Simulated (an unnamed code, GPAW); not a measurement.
# A 13-layer slab of Mo(100): work function by functional and basis

How far do functional and basis move the work function of a 13-layer slab of Mo(100)?

Program: GPAW 26.7.0 and the unnamed code. Level of theory: unnamed-code plane waves; slab in vacuum with a dipole correction, relaxation; PAW set soft_1, in the first sound run; inputs show where later runs differ. Results are calculated unless marked as measured.

## (1) The starting structure

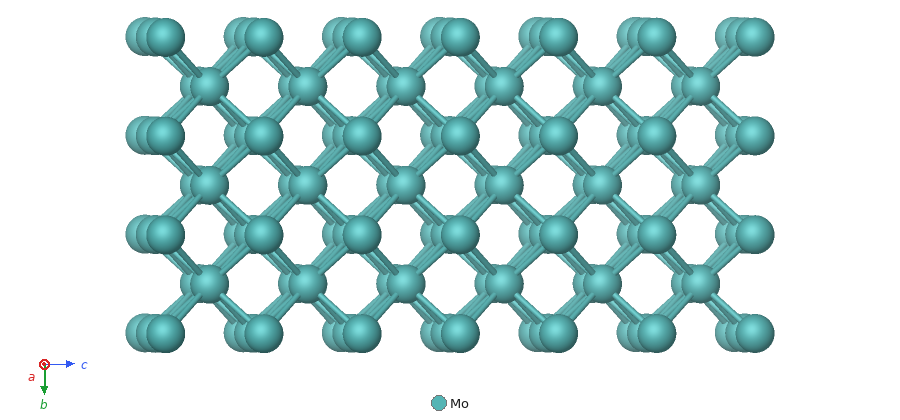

The cell as given, from the side, with the c axis across the page (molybdenum teal). 2×3×1 cells are drawn. Some periodic images of atoms are drawn too.

The cell holds 13 atoms: 13 Mo. Its edges and angles: a = 3.150 Å, b = 3.150 Å, c = 32.900 Å, α = 90.0°, β = 90.0°, γ = 90.0°. Vacuum lies along c.

## (2) Relaxing the atoms

Forces are removed first; all later runs use this geometry. The lowest 6 atoms are held at bulk positions and keep their forces.

The input, input.yaml:

```yaml
crystal:
  lattice:
    - [3.15, 0.0, 0.0]
    - [0.0, 3.15, 0.0]
    - [0.0, 0.0, 32.9]
  atoms:
    - { symbol: Mo, position: [0.0, 0.0, 0.2127659574] }
    - { symbol: Mo, position: [0.5, 0.5, 0.2606382979] }
    - { symbol: Mo, position: [0.0, 0.0, 0.3085106383] }
    - { symbol: Mo, position: [0.5, 0.5, 0.3563829787] }
    - { symbol: Mo, position: [0.0, 0.0, 0.4042553191] }
    - { symbol: Mo, position: [0.5, 0.5, 0.4521276596] }
    - { symbol: Mo, position: [0.0, 0.0, 0.5] }
    - { symbol: Mo, position: [0.5, 0.5, 0.5478723404] }
    - { symbol: Mo, position: [0.0, 0.0, 0.5957446809] }
    - { symbol: Mo, position: [0.5, 0.5, 0.6436170213] }
    - { symbol: Mo, position: [0.0, 0.0, 0.6914893617] }
    - { symbol: Mo, position: [0.5, 0.5, 0.7393617021] }
    - { symbol: Mo, position: [0.0, 0.0, 0.7872340426] }
kpoints:
  mp_grid: { grid: [10, 10, 1] }
hamiltonian:
  xc: pbe
  pseudopotentials: { kind: paw, paw: { folder: soft_1 } }
scf:
  occupations: { method: fermi_dirac, width: 0.1 }
efield:
  axis: 3
  dipole_correction: true
  ramp_width: 0.05
relax:
  f_tol: 0.02
  max_steps: 60
  constraints: [{ sites: [0, 1, 2, 3, 4, 5] }]
output:
  write_potential: true
  write_density: true
  volumetric_format: npy
```

Launch:

```bash
$ dft run input.yaml --threads 4 --pin off --max-ram 8192MiB --backend cpu --events-out ev --progress --plain --runs-dir out
```

Numbers of over 12 decimals in the logs are rounded to 6 here.

The log of the run:

```text
Engine: dft, aarch64-unknown-linux-gnu
Pseudopotentials: kind: paw
Pseudopotential: Mo, paw, valence charge 14, recommended cutoff 420 eV (normal), soft_1/Mo.paw
Functional definition: PBE
  parameter kappa = 0.804
  parameter beta = 0.066725
  exchange = pbe_x(kappa = kappa, mu = beta*pi^2/3)
  correlation = pbe_c(beta = beta)
Crystal: 13 atoms, lattice volume = 326.450 Å³
Basis set: ecut = 420 eV, 6421 PW (Γ), exchange–correlation on 48×48×450 points (8 copies of the dense FFT grid, shifted against one another)
Bands: 110, of which v1, the nominal top of the filled ones, is band 91 counted from 1 (90 counted from 0)
Symmetry: 8 space group operations
k-points: 21 of 100
Non-local potential: Mo, projectors of the file, l = 0: 3, l = 1: 2, l = 2: 2, l = 3: 1
PAW form: soft (Blöchl's): semilocal exchange-correlation on the pseudo side does not see the compensation charge
PAW one-centre angular grid: Mo, 590 points (default); XC on 64 Gauss nodes
Initial density: superposition of atomic densities (neutral atoms: chi_scale 0, normalization atom)
Initial wavefunctions: pseudopotential atomic-orbital guess
Functional: x = pbe(κ = 0.804, μ = 0.219515), c = pbe(β = 0.066725)
SCF iter   1: F=—  HF=-64435.417230 eV  |F-HF|=—  |Δ(HF+E_count)|=         —  Δρ=8.92e-2  dr2=1.84e2  ethr=3.10e-3  p=0.000 e·Å  D=9.26e-14 V/Å  ΔV_dip=-0.00 eV  dr2_dipole=2.28e-5  V_vac-E_F(+/−)=6.28/6.28 eV  ⟨swp⟩=8.1  Hψ=10175  notcnv=0
efield: sawtooth ramp at fractional position 0.9750 (placed from the atoms, in the widest stretch of the axis that holds none; the zero of the levels goes with the place), width 0.0500; the density the first Hamiltonian is built on has a dipole p = 0.000 e·Å; the dipole correction subtracts the counter field D = 9.26e-14 V/Å, which shifts the + side's vacuum level by -0.00 eV against the − side's; the planar-averaged density in the ramp window peaks in size at 1.1e-6 e/Å³
preconditioner: auto → LDOS  [metal: Δε(μ)=0.034 eV  Ē_g=4.561 eV  σ=0.100 eV  W_gap=0.08  n_scr=84 (ndim 8)  ℏωp=18.2 eV  f_vac=0.326  D(μ)=10.27/eV (n_scr^D=76)  β→1.0]
SCF iter   2: F=—  HF=-64428.972560 eV  |F-HF|=—  |Δ(HF+E_count)|=    6.44e0  Δρ=5.74e-2  dr2=9.68e1  ethr=3.10e-3  p=0.000 e·Å  D=5.10e-6 V/Å  ΔV_dip=-0.00 eV  dr2_dipole=2.50e-7  V_vac-E_F(+/−)=2.36/2.36 eV  ⟨swp⟩=4.4  Hψ=6324  notcnv=0
SCF iter   3: F=—  HF=-64424.756598 eV  |F-HF|=—  |Δ(HF+E_count)|=    4.22e0  Δρ=1.06e-2  dr2=2.34e0  ethr=3.10e-3  p=-0.000 e·Å  D=-2.86e-7 V/Å  ΔV_dip=0.00 eV  dr2_dipole=5.04e-6  V_vac-E_F(+/−)=4.33/4.33 eV  ⟨swp⟩=4.1  Hψ=5695  notcnv=0
SCF iter   4: F=—  HF=-64424.611395 eV  |F-HF|=—  |Δ(HF+E_count)|=   1.45e-1  Δρ=3.68e-3  dr2=8.06e-2  ethr=1.28e-3  p=-0.000 e·Å  D=-4.81e-6 V/Å  ΔV_dip=0.00 eV  dr2_dipole=1.33e-8  V_vac-E_F(+/−)=4.00/4.00 eV  ⟨swp⟩=2.8  Hψ=3546  notcnv=0
SCF iter   5: F=—  HF=-64424.597455 eV  |F-HF|=—  |Δ(HF+E_count)|=   1.39e-2  Δρ=9.75e-4  dr2=1.72e-2  ethr=4.43e-5  p=-0.000 e·Å  D=-2.50e-6 V/Å  ΔV_dip=0.00 eV  dr2_dipole=1.10e-10  V_vac-E_F(+/−)=3.97/3.97 eV  ⟨swp⟩=3.8  Hψ=4950  notcnv=0
SCF iter   6: F=—  HF=-64424.598634 eV  |F-HF|=—  |Δ(HF+E_count)|=   1.18e-3  Δρ=5.93e-4  dr2=2.32e-3  ethr=9.43e-6  p=0.000 e·Å  D=1.05e-6 V/Å  ΔV_dip=-0.00 eV  dr2_dipole=2.29e-9  V_vac-E_F(+/−)=3.96/3.96 eV  ⟨swp⟩=1.7  Hψ=2603  notcnv=0
SCF iter   7: F=—  HF=-64424.598552 eV  |F-HF|=—  |Δ(HF+E_count)|=   8.22e-5  Δρ=1.48e-4  dr2=6.77e-4  ethr=1.27e-6  p=0.000 e·Å  D=1.14e-6 V/Å  ΔV_dip=-0.00 eV  dr2_dipole=2.04e-9  V_vac-E_F(+/−)=3.95/3.95 eV  ⟨swp⟩=2.0  Hψ=2969  notcnv=0
SCF iter   8: F=—  HF=-64424.598581 eV  |F-HF|=—  |Δ(HF+E_count)|=   2.89e-5  Δρ=8.51e-5  dr2=6.84e-5  ethr=3.72e-7  p=0.000 e·Å  D=6.40e-7 V/Å  ΔV_dip=-0.00 eV  dr2_dipole=1.08e-11  V_vac-E_F(+/−)=3.95/3.95 eV  ⟨swp⟩=1.8  Hψ=2659  notcnv=0
SCF iter   9: F=—  HF=-64424.598591 eV  |F-HF|=—  |Δ(HF+E_count)|=   1.04e-5  Δρ=2.20e-5  dr2=1.26e-5  ethr=5.49e-9  p=0.000 e·Å  D=1.82e-7 V/Å  ΔV_dip=-0.00 eV  dr2_dipole=1.49e-10  V_vac-E_F(+/−)=3.94/3.94 eV  ⟨swp⟩=13.4  Hψ=21912  notcnv=0
SCF iter  10: F=-64424.598590 eV  HF=-64424.598591 eV  |F-HF|=9.56e-7  |Δ(HF+E_count)|=   2.14e-7  Δρ=9.73e-6  dr2=1.36e-6  ethr=5.49e-9  p=0.000 e·Å  D=7.75e-8 V/Å  ΔV_dip=-0.00 eV  dr2_dipole=2.11e-11  V_vac-E_F(+/−)=3.94/3.94 eV  ⟨swp⟩=11.7  Hψ=18683  notcnv=0
WARN: efield: at this solve's end the planar-averaged density reaches 1.07e-5 e/Å³ inside the ramp window [0.9446, 0.0554] (bound 1e-5 e/Å³); the window's nearer edge stands 5.18 Å from this solve's nearest atom along the axis. Its work functions, free energy, forces, stress, dipole, levels and responses can be off, and this figure does not tell by how much. A short vacuum, a low `basis.ecutwfc` or `basis.ecutrho_ratio` and negative occupations (`scf.occupations.method`) can put density there. See the manual's quickstart, § The vacuum guard
SCF 1 converged in 10 iterations: F = -64424.598590 eV  dr2 = 1.36e-6
  greatest PAW one-centre occupation: 0.999 electrons in one spin orbital (limit 2), on the Mo atom at site 8 (counted from 0), in its partial waves of l = 0
relax step   1: F+E_penalty+E_count = -64424.59859049 eV  Δ(F+E_penalty+E_count) = +0.000e0 eV  max|allowed force component| = 1.370e0 eV/Å  Δτ_max = 0.0000 Å  (10 SCF iters, dr2 threshold 1.00e-5 eV, accepted)
Initial density: handed on by an earlier stage of this run
Initial wavefunctions: those handed on with the density
SCF iter   1: F=—  HF=-64424.714923 eV  |F-HF|=—  |Δ(HF+E_count)|=         —  Δρ=1.16e-2  dr2=5.76e0  ethr=3.10e-3  p=0.000 e·Å  D=4.64e-7 V/Å  ΔV_dip=-0.00 eV  dr2_dipole=5.43e0  V_vac-E_F(+/−)=3.98/3.98 eV  ⟨swp⟩=4.8  Hψ=5166  notcnv=0
efield: sawtooth ramp at fractional position 0.9750 (handed on by an earlier solve), width 0.0500; the density the first Hamiltonian is built on has a dipole p = 0.000 e·Å; the dipole correction subtracts the counter field D = 4.64e-7 V/Å, which shifts the + side's vacuum level by -0.00 eV against the − side's; the planar-averaged density in the ramp window peaks in size at 1.2e-5 e/Å³
preconditioner: auto → LDOS  [metal: Δε(μ)=0.024 eV  Ē_g=4.051 eV  σ=0.100 eV  W_gap=0.06  n_scr=84 (ndim 8)  ℏωp=18.2 eV  f_vac=0.335  D(μ)=9.95/eV (n_scr^D=76)  β→1.0]
SCF iter   2: F=—  HF=-64424.651377 eV  |F-HF|=—  |Δ(HF+E_count)|=   6.35e-2  Δρ=4.65e-3  dr2=1.71e-1  ethr=3.10e-3  p=0.001 e·Å  D=6.31e-4 V/Å  ΔV_dip=-0.02 eV  dr2_dipole=2.68e-2  V_vac-E_F(+/−)=3.92/3.94 eV  ⟨swp⟩=2.0  Hψ=2819  notcnv=0
[...]
relax step   7: F+E_penalty+E_count = -64424.74452928 eV  Δ(F+E_penalty+E_count) = -1.297e-7 eV  max|allowed force component| = 2.615e-2 eV/Å  Δτ_max = 0.0000 Å  (6 SCF iters, accepted)
[...]
relax step   8: F+E_penalty+E_count = -64424.74452119 eV  Δ(F+E_penalty+E_count) = +8.087e-6 eV  max|allowed force component| = 3.511e-2 eV/Å  Δτ_max = 0.0036 Å  (6 SCF iters, rejected (line search))
SCF iter   1: F=—  HF=-64424.744646 eV  |F-HF|=—  |Δ(HF+E_count)|=         —  Δρ=1.93e-4  dr2=9.36e-4  ethr=1.01e-5  p=0.004 e·Å  D=2.06e-3 V/Å  ΔV_dip=-0.07 eV  dr2_dipole=8.10e-4  V_vac-E_F(+/−)=3.87/3.94 eV  ⟨swp⟩=1.5  Hψ=2915  notcnv=0
efield: sawtooth ramp at fractional position 0.9750 (handed on by an earlier solve), width 0.0500; the density the first Hamiltonian is built on has a dipole p = 0.004 e·Å; the dipole correction subtracts the counter field D = 2.06e-3 V/Å, which shifts the + side's vacuum level by -0.07 eV against the − side's; the planar-averaged density in the ramp window peaks in size at 1.1e-5 e/Å³
preconditioner: auto → LDOS  [metal: Δε(μ)=0.007 eV  Ē_g=4.016 eV  σ=0.100 eV  W_gap=0.02  n_scr=84 (ndim 8)  ℏωp=18.2 eV  f_vac=0.332  D(μ)=10.95/eV (n_scr^D=84)  β→1.0]
SCF iter   2: F=—  HF=-64424.744651 eV  |F-HF|=—  |Δ(HF+E_count)|=   4.75e-6  Δρ=1.03e-4  dr2=7.99e-5  ethr=5.14e-7  p=0.004 e·Å  D=2.04e-3 V/Å  ΔV_dip=-0.07 eV  dr2_dipole=9.99e-6  V_vac-E_F(+/−)=3.87/3.94 eV  ⟨swp⟩=1.3  Hψ=2689  notcnv=0
SCF iter   3: F=—  HF=-64424.744624 eV  |F-HF|=—  |Δ(HF+E_count)|=   2.66e-5  Δρ=6.93e-5  dr2=3.46e-5  ethr=4.39e-8  p=0.004 e·Å  D=2.04e-3 V/Å  ΔV_dip=-0.07 eV  dr2_dipole=1.68e-6  V_vac-E_F(+/−)=3.87/3.94 eV  ⟨swp⟩=2.0  Hψ=3173  notcnv=0
SCF iter   4: F=—  HF=-64424.744621 eV  |F-HF|=—  |Δ(HF+E_count)|=   3.03e-6  Δρ=6.44e-6  dr2=3.13e-7  ethr=1.90e-8  p=0.004 e·Å  D=2.04e-3 V/Å  ΔV_dip=-0.07 eV  dr2_dipole=2.48e-8  V_vac-E_F(+/−)=3.87/3.94 eV  ⟨swp⟩=2.0  Hψ=3007  notcnv=0
SCF iter   5: F=—  HF=-64424.744621 eV  |F-HF|=—  |Δ(HF+E_count)|=   1.32e-7  Δρ=4.13e-6  dr2=1.09e-7  ethr=5.49e-11  p=0.004 e·Å  D=2.04e-3 V/Å  ΔV_dip=-0.07 eV  dr2_dipole=2.98e-11  V_vac-E_F(+/−)=3.87/3.94 eV  ⟨swp⟩=11.2  Hψ=17911  notcnv=0
SCF iter   6: F=-64424.744621 eV  HF=-64424.744621 eV  |F-HF|=5.60e-9  |Δ(HF+E_count)|=   1.08e-8  Δρ=1.09e-6  dr2=7.59e-9  ethr=5.49e-11  p=0.004 e·Å  D=2.04e-3 V/Å  ΔV_dip=-0.07 eV  dr2_dipole=3.75e-10  V_vac-E_F(+/−)=3.87/3.94 eV  ⟨swp⟩=9.4  Hψ=14444  notcnv=0
WARN: efield: at this solve's end the planar-averaged density reaches 1.11e-5 e/Å³ inside the ramp window [0.9446, 0.0554] (bound 1e-5 e/Å³); the window's nearer edge stands 5.18 Å from this solve's nearest atom along the axis. Its work functions, free energy, forces, stress, dipole, levels and responses can be off, and this figure does not tell by how much. A short vacuum, a low `basis.ecutwfc` or `basis.ecutrho_ratio` and negative occupations (`scf.occupations.method`) can put density there. See the manual's quickstart, § The vacuum guard
SCF 9 converged in 6 iterations: F = -64424.744621 eV  dr2 = 7.59e-9
relax step   9: F+E_penalty+E_count = -64424.74462093 eV  Δ(F+E_penalty+E_count) = -9.165e-5 eV  max|allowed force component| = 2.861e-3 eV/Å  Δτ_max = 0.0018 Å  (6 SCF iters, accepted)
NSCF: frozen V_eff on 21 k-points
the band table was solved once a step of the walk had ended and its energy, with any forces and stress, was formed, with the checks that follow a solve (9620 applications of the Hamiltonian). They found nothing against the state; the energy, forces and stress were not computed again (output.eigenvalues in the input reference)
WARN: The output density's exchange-correlation potential varies sharply where the density is thin. Do not read a vacuum level from v_tot or v_xc, or from such a field of the output density. On a cell that repeats whose density bears no net charge and no dipole along the vacuum's axis use v_es (v_loc + v_h of the components); under efield.dipole_correction with no amplitude use v_es + v_field, which holds any externa [...]
SCF converged after 6 iterations
Free energy (F): -64424.744621 eV
Harris-Foulkes:  -64424.744621 eV  (|F-HF|=5.60e-9)
Internal energy: -64424.383267 eV  (E = F + TS)
E sigma→0 (E₀):  -64424.563944 eV
Entropy (-TS):   -0.361354 eV (-27.796 meV/atom)
Fermi energy:    11.668126 eV
Dipole field:    D = 0.002016 V/Å  (p = 0.003637 e·Å, saw-weighted, corrected)
Work function:   Φ+ = 3.8693 eV   Φ− = 3.9357 eV
Levels:          The Fermi level and band energies are counted from a zero that moves with the ramp; work functions are not
Vacuum region:   at the solve's end the planar-averaged density reaches 1.11e-5 e/Å³ inside the ramp window [0.9446, 0.0554] (bound 1e-5 e/Å³)
--- Per-component energies (eV) ---
  E_band       = -2404.136711
  E_kinetic    = 5481.985912
  E_local      = -246264.094939  (includes V_loc(G=0)·N_el)
  E_nonlocal   = 1930.759557
  E_hartree    = 120687.803093
  E_xc         = -2286.381325
  E_vxc        = -2849.935514  (∫ρ·V_xc dr)
  E_paw        = -41754.668217  (= ΣΔE_a)
  E_vpaw       = -2078.458069  (= ΣTr[D̂ρ^β])
  E_aug_tail   = 0.000626  (compensation charges beyond the density's cutoff)
  E_efield     = 0.000004  (sawtooth field / dipole correction)
  E_vefield    = -0.004300  (∫n·V_field dr)
  E_ewald      = 97780.212023
  E_smearing   = -0.361354  (= −TS)
  E_closure    = 0.000000  (closes the sum)
  Σ components = -64424.744621   (vs F -64424.744621, Δ=0.00e0)
--- Forces (eV/Å), atoms counted from 1 ---
  atom   1  Mo     0.00000000    -0.00000000     1.36354121
  atom   2  Mo    -0.00000000    -0.00000000    -1.34915641
  atom   3  Mo    -0.00000000     0.00000000    -0.14185970
  atom   4  Mo    -0.00000000     0.00000000    -0.03205530
  atom   5  Mo     0.00000000     0.00000000     0.07300201
  atom   6  Mo     0.00000000     0.00000000     0.08747060
  atom   7  Mo    -0.00000000    -0.00000000    -0.00272047
  atom   8  Mo    -0.00000000     0.00000000    -0.00051179
  atom   9  Mo     0.00000000    -0.00000000     0.00014213
  atom  10  Mo     0.00000000     0.00000000     0.00286135
  atom  11  Mo    -0.00000000    -0.00000000    -0.00065250
  atom  12  Mo    -0.00000000    -0.00000000    -0.00006459
  atom  13  Mo    -0.00000000    -0.00000000    -0.00002150
  max |Σ_I F_I| component: 2.50e-5 eV/Å
--- Band table (eV; the first three rows and the last of 21) ---
  k-point 0: bands = [... 87 lower, 11.0077, 11.0077, 11.1287, 11.3571, 11.3571, 11.5872, 11.5956, 11.6527, ... 15 higher]
  k-point 1: bands = [... 87 lower, 11.0953, 11.1893, 11.3380, 11.4514, 11.4618, 11.5361, 11.5401, 11.8142, ... 15 higher]
  k-point 2: bands = [... 87 lower, 10.9340, 11.0213, 11.4015, 11.4730, 11.9403, 12.0050, 12.0403, 12.0639, ... 15 higher]
  k-point 20: bands = [... 87 lower, 12.7356, 12.7356, 13.1609, 13.2200, 13.4428, 13.4536, 13.5735, 13.5878, ... 15 higher]
--- Relaxed structure (9 steps of the walk, 7 accepted, 0 SCFs on fresh bases) ---
  F+E_penalty+E_count = -64424.74462093 eV   max|allowed force component| = 2.861e-3 eV/Å
  atoms:
    - { symbol: Mo, position: [0.0, 0.0, 0.2127659574] }
    - { symbol: Mo, position: [0.500000, 0.500000, 0.2606382979] }
    - { symbol: Mo, position: [0.0, 0.0, 0.3085106383] }
    - { symbol: Mo, position: [0.500000, 0.500000, 0.3563829787] }
    - { symbol: Mo, position: [0.0, 0.0, 0.4042553191] }
    - { symbol: Mo, position: [0.500000, 0.500000, 0.4521276596] }
    - { symbol: Mo, position: [7.251672378437326e-19, 0, 0.500357] }
    - { symbol: Mo, position: [0.500000, 0.500000, 0.548849] }
    - { symbol: Mo, position: [1.384031461522078e-18, 0, 0.596427] }
    - { symbol: Mo, position: [0.500000, 0.500000, 0.645199] }
    - { symbol: Mo, position: [1.872806214629117e-18, 0, 0.692412] }
    - { symbol: Mo, position: [0.500000, 0.500000, 0.742302] }
    - { symbol: Mo, position: [-5.7277402302381514e-18, 0, 0.784411] }
```

It took 3.8 min on 4 threads of Arm Neoverse V1, shared host; peak memory 1.2 GiB; 15 min of CPU time.

Step by step:

```csv
step,energy less that of the first step (eV),largest force component (eV/Å)
1,0.0000,1.3697
2,-0.0300,1.6146
3,-0.1426,0.2012
4,-0.1446,0.1057
5,-0.1459,0.0262
6,-0.1459,0.0351
7,-0.1459,0.0262
8,-0.1459,0.0351
9,-0.1460,0.0029
```

Relaxation steps 6, 8 were tried and not accepted.

Forces are held to the 8 operations that the run works with; a distortion that breaks them can't arise in this run.

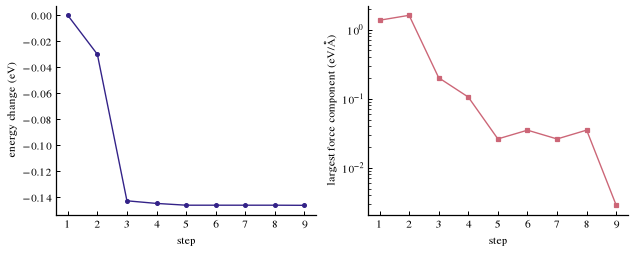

Energy and largest force along the relaxation.

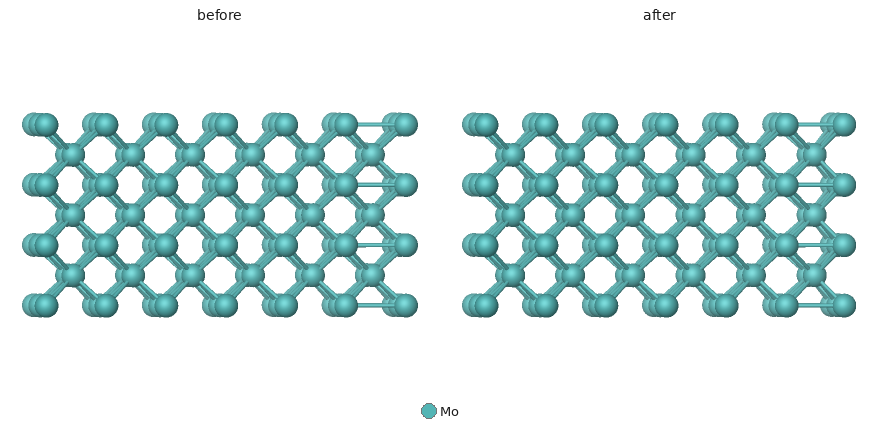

The structure before and after the relaxation, drawn at the same scale.

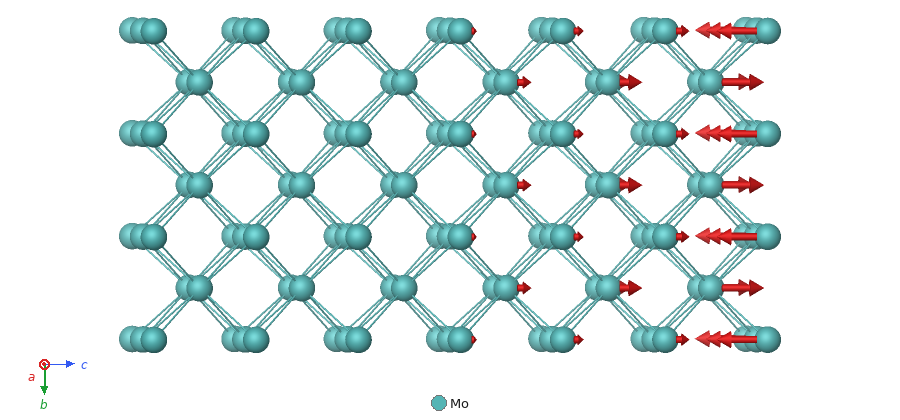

Displacements in the relaxation, exaggerated; the longest in the cell stands for 0.10 Å. 2×3×1 cells are drawn. Some periodic images of atoms are drawn too.

The atoms that moved most (Å):

```csv
atom,dx,dy,dz,length
Mo12,0.000,0.000,0.097,0.097
Mo13,0.000,0.000,-0.093,0.093
Mo10,0.000,0.000,0.052,0.052
Mo8,0.000,0.000,0.032,0.032
Mo11,0.000,0.000,0.030,0.030
Mo9,0.000,0.000,0.022,0.022
Mo7,0.000,0.000,0.012,0.012
```

Final coordinates:

```cif
data_structure
_symmetry_space_group_name_H-M 'P 1'
_symmetry_Int_Tables_number 1
_cell_length_a 3.1500
_cell_length_b 3.1500
_cell_length_c 32.9000
_cell_angle_alpha 90.000
_cell_angle_beta 90.000
_cell_angle_gamma 90.000
_cell_volume 326.45
loop_
_atom_site_label
_atom_site_type_symbol
_atom_site_fract_x
_atom_site_fract_y
_atom_site_fract_z
_atom_site_occupancy
Mo1 Mo 0.00000 0.00000 0.21277 1
Mo2 Mo 0.50000 0.50000 0.26064 1
Mo3 Mo 0.00000 0.00000 0.30851 1
Mo4 Mo 0.50000 0.50000 0.35638 1
Mo5 Mo 0.00000 0.00000 0.40426 1
Mo6 Mo 0.50000 0.50000 0.45213 1
Mo7 Mo 0.00000 0.00000 0.50036 1
Mo8 Mo 0.50000 0.50000 0.54885 1
Mo9 Mo 0.00000 0.00000 0.59643 1
Mo10 Mo 0.50000 0.50000 0.64520 1
Mo11 Mo 0.00000 0.00000 0.69241 1
Mo12 Mo 0.50000 0.50000 0.74230 1
Mo13 Mo 0.00000 0.00000 0.78441 1
```

This step gave:

- free energy: -64424.7446 eV
- smearing term TS: 0.3614 eV
- symmetry operations: 8
- upper work function: 3.869 eV
- lower work function: 3.936 eV
- dipole along the normal: 0.003637 e·Å
- dipole field: 0.002016 V/Å
- vacuum level above: 15.54 eV
- vacuum level below: 15.60 eV

(Part 1 of 3 ends here.)

[Logs are printed without paths, hosts, clocks, repeated set-up lines and the standing remarks that a program may print on its own settings, such as how far it seeks lower states.]

[Hosts, paths, dates, database ids (printed as entryN), source tags and the programs' standing remarks are cut or masked in the printed files.]
